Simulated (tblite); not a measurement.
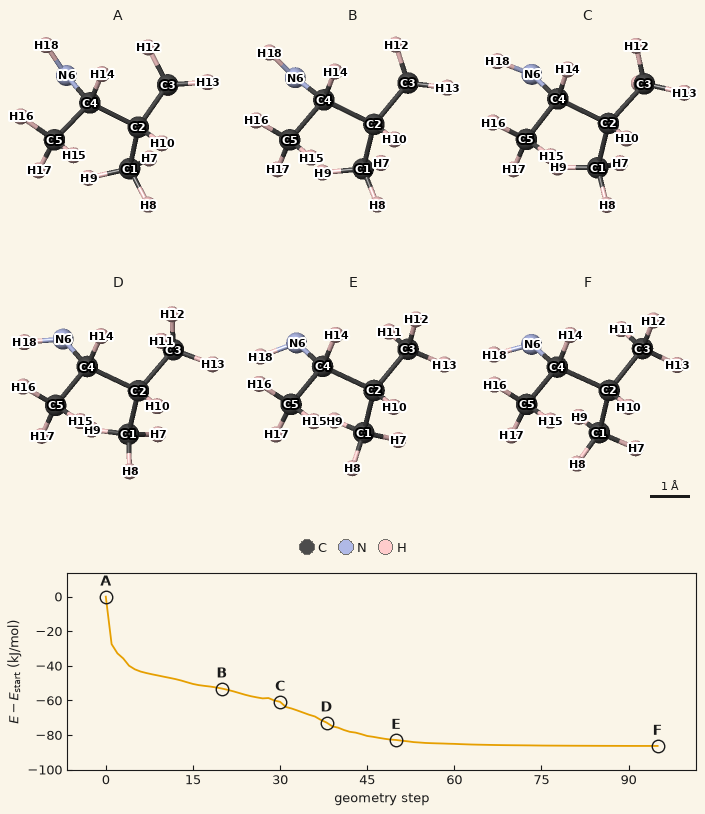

Frames of a relaxation of C5H12N (multiplicity 2), marked on the history of the run. Style: ball-and-stick. Shown at a tilt.

These are results of GFN2-xTB geometry optimisation, gas phase (tblite 0.8.0), not measurements. 

Describe the path.

The atom that moves furthest after the best rigid fit is H18 (1.33 Å). By element the largest moves are H 1.33 Å, C 0.16 Å, N 0.14 Å. Near-neighbour distances that change, for instance: C4–N6 1.453 → 1.391 Å, C2–C4 1.513 → 1.569 Å, C1–H7 1.135 → 1.088 Å, C5–H16 1.131 → 1.089 Å. Among the angles between lasting bonds that change: C4–C5–H17 117.3° → 110.6°, C4–N6–H18 106.1° → 112.4°, C2–C1–H9 114.1° → 109.6°. Among other motions, groups turn about C4–N6 by about 80°, C1–C2 by about 60°, C2–C3 by about 55°. The energy falls by 86.3 kJ/mol in 95 geometry steps. From step 0 to 20: H18 moves most (0.36 Å), energy −53.1 kJ/mol. From step 20 to 30: H18 moves most (0.31 Å), energy −7.65 kJ/mol. From step 30 to 38: H18 moves most (0.44 Å), energy −12.0 kJ/mol. From step 38 to 50: H18 moves most (0.39 Å), energy −10.1 kJ/mol. From step 50 to 95: H9 moves most (0.31 Å), energy −3.45 kJ/mol.

```csv
step,"E − E(0), kJ/mol"
0,0.00
1,-27.44
2,-32.76
3,-35.71
4,-39.91
5,-42.00
6,-43.29
7,-44.16
8,-44.90
9,-45.58
10,-46.27
14,-49.49
19,-52.48
23,-55.73
28,-58.59
32,-64.65
37,-71.21
41,-77.06
46,-80.98
50,-82.82
55,-84.53
59,-84.99
64,-85.53
68,-85.78
73,-85.96
77,-86.08
82,-86.16
86,-86.22
91,-86.26
95,-86.27
```

Run time: the GFN2-xTB geometry optimisation behind this (18 atoms in its input) took 0.87 s of wall time on one thread of Arm Neoverse N1, with a peak memory of 0.18 GiB. The host was shared, so the time is rough.
